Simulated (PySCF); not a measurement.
C4H10N2OSi2

| atom | x (Å) | y (Å) | z (Å) |
| --- | --- | --- | --- |
| C | 3.2559 | -1.0922 | -0.3464 |
| C | 1.8616 | -0.5737 | -0.3102 |
| C | 0.6944 | -1.2210 | 0.1906 |
| C | -0.2942 | -0.2945 | -0.0277 |
| N | -1.6454 | -0.2518 | 0.2070 |
| Si | -2.5239 | 1.2251 | -0.2689 |
| Si | -2.3849 | -1.6598 | 0.9817 |
| O | 0.2366 | 0.7915 | -0.5995 |
| N | 1.5926 | 0.6193 | -0.7792 |
| H | 3.6135 | -1.3264 | 0.6677 |
| H | 3.9202 | -0.3402 | -0.7913 |
| H | 3.3157 | -2.0153 | -0.9426 |
| H | 0.6119 | -2.2085 | 0.6354 |
| H | -2.4150 | 1.4569 | -1.7354 |
| H | -2.0174 | 2.4093 | 0.4783 |
| H | -3.9413 | 0.9576 | 0.1021 |
| H | -1.7727 | -1.8839 | 2.3247 |
| H | -3.8383 | -1.3746 | 1.1069 |
| H | -2.1544 | -2.8760 | 0.1474 |

Geometry: PBE0-D3(BJ)/def2-SVP.

Computed with PBE0/pcSseg-1, SCF density, gas phase, non-relativistic in PySCF 2.14.0.

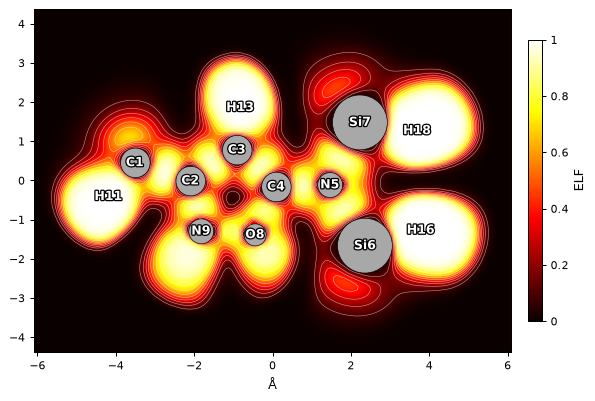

Figure 1. Electron localisation function on the plane of atoms C1, C2 and N9. Grey discs cover the atomic cores.

**What do the fields say about this system?**

The plane passes through C, N, Si, O and H nuclei. C–N (1.31 Å): the ELF peaks at about 0.90 between the atoms; localised, covalent bonding. C–O (1.34 Å): the ELF peaks at about 0.90 between the atoms, as expected for a polar covalent bond. C–C (1.37 Å): the ELF peaks at about 0.95 between the atoms: a covalent bond. N–O (1.38 Å): the ELF peaks at about 0.85 between the atoms (a covalent bond). Si–N (1.77 Å): the ELF peaks at about 0.90 between the atoms; a shared but strongly polarised pair. The ELF also peaks beside N9 and O8, away from the bonds: lone-pair regions.

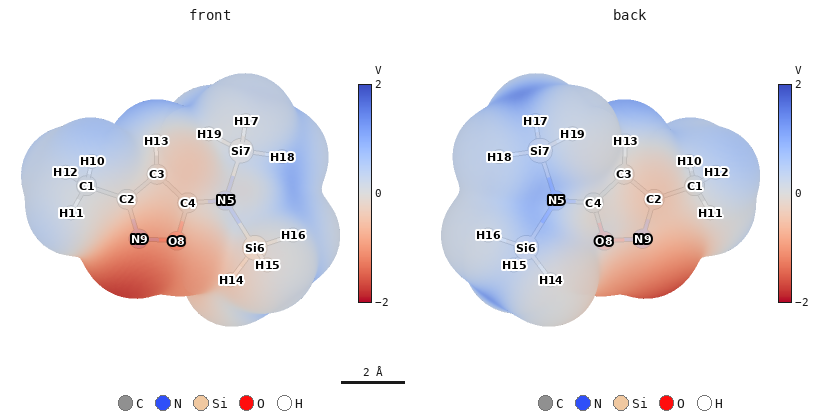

Figure 2. The electrostatic potential painted on the density surface at 0.001 e/bohr³, seen from the front and from behind; red is negative and blue positive.

**Which sites attract a positive test charge, and which a negative one?**

A positive charge is drawn to the negative regions and a negative charge to the positive ones. The most negative region (about −1.7 V) lies over N9, the most positive (about +1.2 V) over Si6 and Si7. N9 is a likely acceptor of a hydrogen bond.

**How polar is the molecule by this calculation?**

Its dipole moment is 3.05 D.

Cost: the PBE0/pcSseg-1 NMR shielding run behind this (19 atoms in its input) needed 99 s of wall time on one thread of Arm Neoverse N1, with a peak memory of 1 GiB. The host was shared with other jobs, which can slow a run.
